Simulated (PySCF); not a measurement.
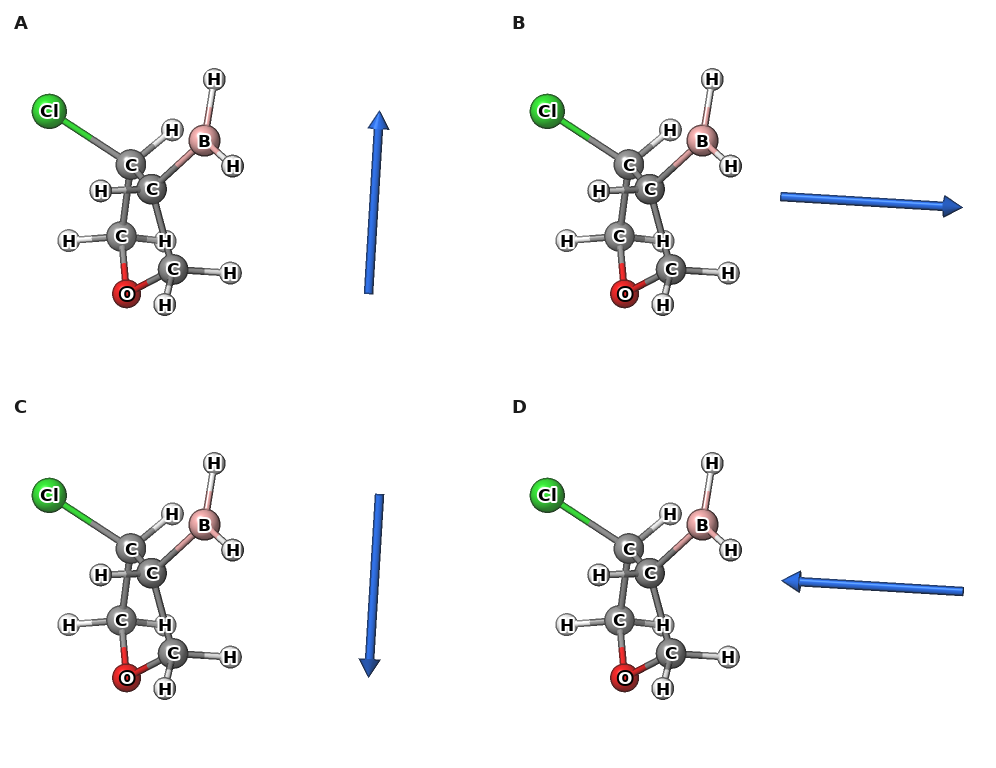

The same molecule four times, each with an arrow. Computed geometry: GFN2-xTB optimisation. No frequency run is at hand to confirm it as a minimum. Level of theory: PBE0/def2-SVPD, gas phase (PySCF 2.14.0).

Question: Which arrow points along the dipole moment, from the negative to the positive end?

Answer: B. The dipole moment is 1.87 D.

The geometry is semi-empirical. Around B such bond lengths and angles can be off by a tenth of an ångström or more and by several degrees, and values that hang on the shape move with them.

The TDDFT PBE0/def2-SVPD run behind this (15 atoms in its input) needed 78 s on one thread of Arm Neoverse N1, with a peak memory of 0.86 GiB. The host was shared with other jobs, which can slow a run.
